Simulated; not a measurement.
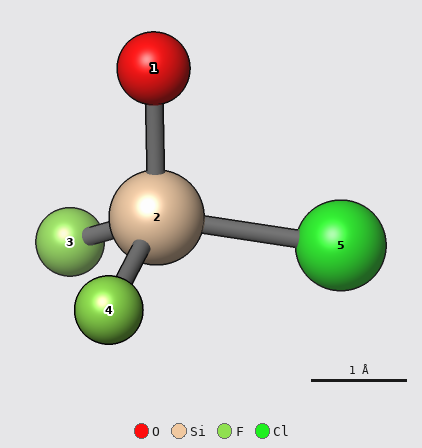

*The starting structure (ball-and-stick view, seen at a tilt; atoms are numbered from 1 in the order of the input).*

Bond lengths as drawn: Cl–Si 2.01 Å, F–Si 1.57 Å and O–Si 1.64 Å.

**Geometry relaxation, with input and output: SiClOF$_{2}$**

SiClOF$_{2}$, multiplicity 2, SMILES [O][Si](F)(F)Cl, computed with HF/3-21G, UHF.

The geometry comes from this level: PBE0-D4/def2-TZVP. Figures and captions count atoms from 1; the log counts them from 0 in places.

### The input
```yaml
basis:
  gaussian:
    orbitals: 3-21G.json
crystal:
  periodic: [false, false, false]
  atoms:
    - {symbol: O, position_ang: [-0.173100, 0.048700, 1.622400]}
    - {symbol: Si, position_ang: [0.071000, -0.092200, 0.005600]}
    - {symbol: F, position_ang: [-0.374600, -1.493300, -0.542700]}
    - {symbol: F, position_ang: [1.581700, 0.074400, -0.383900]}
    - {symbol: Cl, position_ang: [-1.055100, 1.388700, -0.742800]}
magnetization:
  spin_polarized: true
  initial_magnetization: 1
hamiltonian:
  xc: hf
relax:
  f_tol: 0.002
output: {orbitals: {seedname: orbitals}}
```

Hardware: 1 thread of Arm Neoverse V2, 112 GiB of memory available, shared host.

Launch command:
```bash
dft run input.yaml --threads 1 --pin off --max-ram 3480MiB --events-out events.jsonl --progress --plain --runs-dir runs
```

### Log
```
The last accepted step is kept in runs//last_step.txt (removed where the run ends without a failure and the disk answers)
Functional definition: HF
  name "HF"
  exchange = exact_x
  correlation = 0
598 factors; integrals over basis functions are off by at most 8.7e-5 eV
mean field evaluation 1: about -27671.5276 eV, gradient 2.8e1 eV
mean field evaluation 2: about -27671.5349 eV, gradient 2.8e1 eV
mean field evaluation 4: about -27676.5600 eV, gradient 3.9e0 eV
mean field evaluation 8: about -27676.9045 eV, gradient 3.5e-1 eV
mean field evaluation 16: about -27676.9174 eV, gradient 6.4e-6 eV
mean field evaluation 32: about -27676.7590 eV, gradient 2.8e-2 eV
mean field evaluation 64: about -27669.6980 eV, gradient 3.5e1 eV
mean field evaluation 96: about -27676.9174 eV, gradient 3.6e-4 eV
mean field -27676.91742707 eV, -1017.1079553564 hartree, gradient 4.9e-7 eV, S^2 0.753092; 3 other end points of the search recorded, 0 dependent functions left out
the calculation of the forces begins
reference -27676.91742707 eV, -1017.1079553564 hartree; 29, 28 occupied and 24, 25 virtual orbitals, 598 factors
relax step   1: F+E_penalty+E_count = -27676.91742707 eV  Δ(F+E_penalty+E_count) = +0.000e0 eV  max|allowed force component| = 2.289e0 eV/Å  Δτ_max = 0.0000 Å  (195 SCF iters, accepted)
these checks for a lower state are left out or cut short: starts, cluster_reference, orbital_swaps, neighbouring_geometries, increment
598 factors; integrals over basis functions are off by at most 8.7e-5 eV
mean field -27677.10419774 eV, -1017.1148190518 hartree, gradient 2.2e-7 eV, S^2 0.753389; 0 other end points of the search recorded, 0 dependent functions left out
the calculation of the forces begins
reference -27677.10419774 eV, -1017.1148190518 hartree; 29, 28 occupied and 24, 25 virtual orbitals, 598 factors
relax step   2: F+E_penalty+E_count = -27677.10419774 eV  Δ(F+E_penalty+E_count) = -1.868e-1 eV  max|allowed force component| = 9.500e-1 eV/Å  Δτ_max = 0.1090 Å  (76 SCF iters, accepted)
these checks for a lower state are left out or cut short: starts, cluster_reference, orbital_swaps, neighbouring_geometries, increment
598 factors; integrals over basis functions are off by at most 9.1e-5 eV
mean field -27677.12674146 eV, -1017.1156475184 hartree, gradient 8.7e-8 eV, S^2 0.753587; 0 other end points of the search recorded, 0 dependent functions left out
the calculation of the forces begins
reference -27677.12674146 eV, -1017.1156475184 hartree; 29, 28 occupied and 24, 25 virtual orbitals, 598 factors
relax step   3: F+E_penalty+E_count = -27677.12674146 eV  Δ(F+E_penalty+E_count) = -2.254e-2 eV  max|allowed force component| = 2.057e-1 eV/Å  Δτ_max = 0.0170 Å  (70 SCF iters, accepted)
these checks for a lower state are left out or cut short: starts, cluster_reference, orbital_swaps, neighbouring_geometries, increment
598 factors; integrals over basis functions are off by at most 9.3e-5 eV
mean field evaluation 128: about -27677.1141 eV, gradient 9.4e-1 eV
mean field -27677.12792276 eV, -1017.1156909303 hartree, gradient 1.4e-7 eV, S^2 0.753576; 0 other end points of the search recorded, 0 dependent functions left out
the calculation of the forces begins
reference -27677.12792276 eV, -1017.1156909303 hartree; 29, 28 occupied and 24, 25 virtual orbitals, 598 factors
relax step   4: F+E_penalty+E_count = -27677.12792276 eV  Δ(F+E_penalty+E_count) = -1.181e-3 eV  max|allowed force component| = 9.344e-2 eV/Å  Δτ_max = 0.0137 Å  (70 SCF iters, accepted)
these checks for a lower state are left out or cut short: starts, cluster_reference, orbital_swaps, neighbouring_geometries, increment
598 factors; integrals over basis functions are off by at most 9.2e-5 eV
mean field -27677.12875997 eV, -1017.1157216974 hartree, gradient 8.5e-8 eV, S^2 0.753599; 0 other end points of the search recorded, 0 dependent functions left out
the calculation of the forces begins
reference -27677.12875997 eV, -1017.1157216974 hartree; 29, 28 occupied and 24, 25 virtual orbitals, 598 factors
relax step   5: F+E_penalty+E_count = -27677.12875997 eV  Δ(F+E_penalty+E_count) = -8.372e-4 eV  max|allowed force component| = 1.973e-2 eV/Å  Δτ_max = 0.0072 Å  (70 SCF iters, accepted)
these checks for a lower state are left out or cut short: starts, cluster_reference, orbital_swaps, neighbouring_geometries, increment
598 factors; integrals over basis functions are off by at most 9.2e-5 eV
mean field evaluation 160: about -27677.1288 eV, gradient 7.9e-6 eV
mean field -27677.12879073 eV, -1017.1157228277 hartree, gradient 7.9e-6 eV, S^2 0.753599; 0 other end points of the search recorded, 0 dependent functions left out
the calculation of the forces begins
reference -27677.12879073 eV, -1017.1157228277 hartree; 29, 28 occupied and 24, 25 virtual orbitals, 598 factors
relax step   6: F+E_penalty+E_count = -27677.12879073 eV  Δ(F+E_penalty+E_count) = -3.076e-5 eV  max|allowed force component| = 5.026e-3 eV/Å  Δτ_max = 0.0021 Å  (41 SCF iters, accepted)
these checks for a lower state are left out or cut short: starts, cluster_reference, orbital_swaps, neighbouring_geometries, increment
598 factors; integrals over basis functions are off by at most 9.2e-5 eV
mean field -27677.12879388 eV, -1017.1157229434 hartree, gradient 8.2e-6 eV, S^2 0.753599; 0 other end points of the search recorded, 0 dependent functions left out
the calculation of the forces begins
reference -27677.12879388 eV, -1017.1157229434 hartree; 29, 28 occupied and 24, 25 virtual orbitals, 598 factors
relax step   7: F+E_penalty+E_count = -27677.12879388 eV  Δ(F+E_penalty+E_count) = -3.149e-6 eV  max|allowed force component| = 2.080e-3 eV/Å  Δτ_max = 0.0006 Å  (29 SCF iters, accepted)
these checks for a lower state are left out or cut short: starts, cluster_reference, orbital_swaps, neighbouring_geometries, increment
598 factors; integrals over basis functions are off by at most 9.2e-5 eV
mean field -27677.12879397 eV, -1017.1157229468 hartree, gradient 4.7e-6 eV, S^2 0.753598; 0 other end points of the search recorded, 0 dependent functions left out
the calculation of the forces begins
reference -27677.12879397 eV, -1017.1157229468 hartree; 29, 28 occupied and 24, 25 virtual orbitals, 598 factors
relax step   8: F+E_penalty+E_count = -27677.12879397 eV  Δ(F+E_penalty+E_count) = -9.237e-8 eV  max|allowed force component| = 1.208e-4 eV/Å  Δτ_max = 0.0001 Å  (28 SCF iters, accepted)
598 factors; integrals over basis functions are off by at most 9.2e-5 eV
mean field evaluation 192: about -27677.1288 eV, gradient 1.9e-6 eV
mean field evaluation 224: about -27677.0468 eV, gradient 4.1e-1 eV
mean field evaluation 256: about -27677.1288 eV, gradient 5.0e-4 eV
```

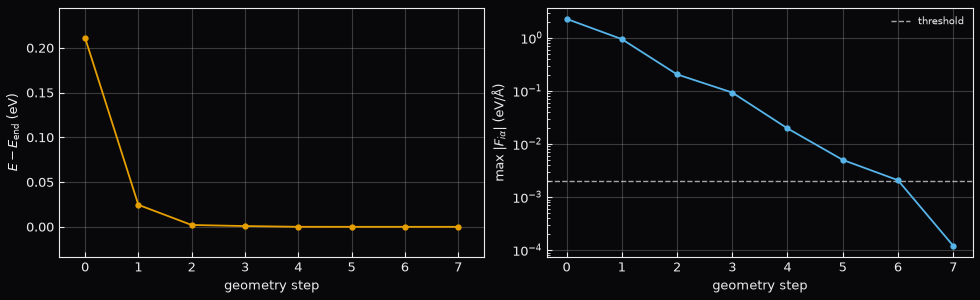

*Progress of the relaxation, step by step (the first geometry is step 0 here and step 1 in the log).*

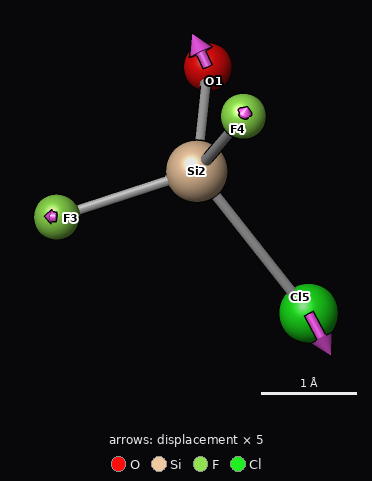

*The starting structure with the displacements as pink arrows, magnified 5 times (ball-and-stick view, seen at a tilt). The two geometries are laid on each other by the best rigid fit.*

After 7 geometry steps the energy has fallen by 0.211 eV. The largest force component goes from 2.3 to 0.00012 eV/Å. Cl5 moves most after the best rigid fit: 0.11 Å. Largest moves by element: Cl 0.11 Å, O 0.08 Å, F 0.03 Å, Si 0.01 Å. Distances before and after: Si2–Cl5 2.005 → 2.098 Å, O1–Si2 1.641 → 1.698 Å, Si2–F3 1.569 → 1.596 Å. Among the angles that change: O1–Si2–Cl5 102.8° → 106.2°. (Atoms are counted from 1 in the order of the input.)

```
mean field -27677.12879397 eV, -1017.1157229468 hartree, gradient 4.7e-6 eV, S^2 0.753598; 4 other end points of the search recorded, 0 dependent functions left out
the calculation of the forces begins
reference -27677.12879397 eV, -1017.1157229468 hartree; 29, 28 occupied and 24, 25 virtual orbitals, 598 factors
Total energy: -27677.12879397 eV, -1017.1157229468 hartree
Atom 0 at    -0.142181     0.003628     1.685886 Å, force     0.000010     0.000000    -0.000121 eV/Å
Atom 1 at     0.067063    -0.087174     0.003573 Å, force    -0.000017     0.000012     0.000093 eV/Å
Atom 2 at    -0.384224    -1.519366    -0.538255 Å, force    -0.000008     0.000004     0.000004 eV/Å
Atom 3 at     1.608726     0.077677    -0.376575 Å, force    -0.000004     0.000008     0.000004 eV/Å
Atom 4 at    -1.099484     1.451534    -0.816028 Å, force     0.000018    -0.000025     0.000018 eV/Å
Dipole moment:     0.048829    -0.063044     0.020859 e Å
```

### Trajectory as extended XYZ (Å, eV, eV/Å), 8 frames, from step=1 to step=8
```
5
Properties=species:S:1:pos:R:3:forces:R:3 step=1 energy=-27676.91743
O    -0.1731    0.0487    1.6224   -0.1597  -0.0325   2.2888
Si    0.0710   -0.0922    0.0056    0.3966  -0.4383  -0.6863
F    -0.3746   -1.4933   -0.5427   -0.3505  -1.2888  -0.3810
F     1.5817    0.0744   -0.3839    1.3745   0.0871  -0.2444
Cl   -1.0551    1.3887   -0.7428   -1.2609   1.6725  -0.9772
5
Properties=species:S:1:pos:R:3:forces:R:3 step=2 energy=-27677.10420
O    -0.1466    0.0110    1.6668   -0.1049   0.0348   0.9500
Si    0.0729   -0.0953    0.0133   -0.4504   0.6362  -0.7919
F    -0.3692   -1.5130   -0.5365   -0.2294  -0.5542  -0.1706
F     1.5991    0.0644   -0.3767    0.6087   0.1145  -0.1041
Cl   -1.1063    1.4592   -0.8082    0.1760  -0.2314   0.1166
5
Properties=species:S:1:pos:R:3:forces:R:3 step=3 energy=-27677.12674
O    -0.1481    0.0112    1.6837    0.0069  -0.0241   0.1528
Si    0.0701   -0.0914    0.0081   -0.1492   0.2057  -0.2056
F    -0.3770   -1.5187   -0.5418   -0.0648  -0.1252  -0.0034
F     1.6068    0.0711   -0.3808    0.1368   0.0357   0.0126
Cl   -1.1020    1.4541   -0.8106    0.0703  -0.0921   0.0436
5
Properties=species:S:1:pos:R:3:forces:R:3 step=4 energy=-27677.12792
O    -0.1406    0.0022    1.6812   -0.0209   0.0248   0.0127
Si    0.0647   -0.0837   -0.0019    0.0615  -0.0862   0.0934
F    -0.3811   -1.5216   -0.5340   -0.0226   0.0291  -0.0405
F     1.6098    0.0738   -0.3725   -0.0195   0.0316  -0.0403
Cl   -1.1030    1.4557   -0.8143    0.0015   0.0007  -0.0253
5
Properties=species:S:1:pos:R:3:forces:R:3 step=5 energy=-27677.12876
O    -0.1416    0.0027    1.6872   -0.0022   0.0032  -0.0053
Si    0.0664   -0.0865    0.0046    0.0172  -0.0197  -0.0165
F    -0.3838   -1.5187   -0.5387   -0.0049   0.0051   0.0086
F     1.6080    0.0775   -0.3771   -0.0048   0.0052   0.0086
Cl   -1.0991    1.4512   -0.8174   -0.0053   0.0061   0.0046
5
Properties=species:S:1:pos:R:3:forces:R:3 step=6 energy=-27677.12879
O    -0.1425    0.0040    1.6859    0.0006  -0.0009   0.0006
Si    0.0670   -0.0871    0.0037    0.0044  -0.0050  -0.0045
F    -0.3837   -1.5194   -0.5385   -0.0030   0.0020   0.0024
F     1.6087    0.0771   -0.3768   -0.0015   0.0032   0.0025
Cl   -1.0996    1.4516   -0.8157   -0.0005   0.0007  -0.0009
5
Properties=species:S:1:pos:R:3:forces:R:3 step=7 energy=-27677.12879
O    -0.1422    0.0036    1.6859    0.0001   0.0001  -0.0014
Si    0.0671   -0.0872    0.0036   -0.0015   0.0016   0.0021
F    -0.3842   -1.5193   -0.5382   -0.0002  -0.0011  -0.0006
F     1.6087    0.0777   -0.3766    0.0012   0.0000  -0.0004
Cl   -1.0995    1.4515   -0.8161    0.0004  -0.0005   0.0003
5
Properties=species:S:1:pos:R:3:forces:R:3 step=8 energy=-27677.12879
O    -0.1422    0.0036    1.6859    0.0000   0.0000  -0.0001
Si    0.0671   -0.0872    0.0036    0.0000   0.0000   0.0001
F    -0.3842   -1.5194   -0.5383    0.0000   0.0000   0.0000
F     1.6087    0.0777   -0.3766    0.0000   0.0000   0.0000
Cl   -1.0995    1.4515   -0.8160    0.0000   0.0000   0.0000
```

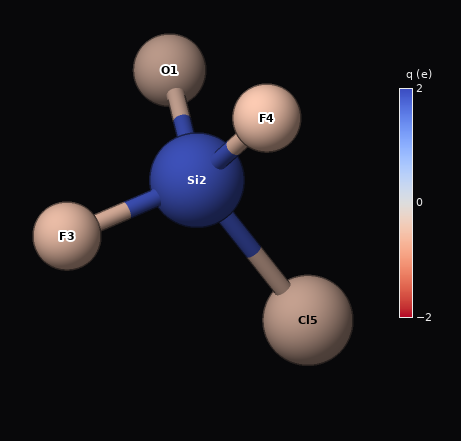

*Mulliken charges, as the colour of each atom (ball-and-stick view, seen at a tilt; atoms are numbered from 1 in the order of the input; Mulliken charges depend strongly on the basis).*

By element: O −0.45, Si +1.88, F −0.48 and Cl −0.46 e.

### Summary

```csv
quantity,value
outcome,converged
total energy,−1017.115723 hartree
basis functions,53
largest force,0.000 eV/Å
⟨S²⟩,0.754
SCF solution under orbital rotations,stable
HOMO (either spin),−14.12 eV
LUMO (either spin),0.71 eV
dipole moment,0.40 D
wall time,14 s
peak memory,0.13 GiB
```
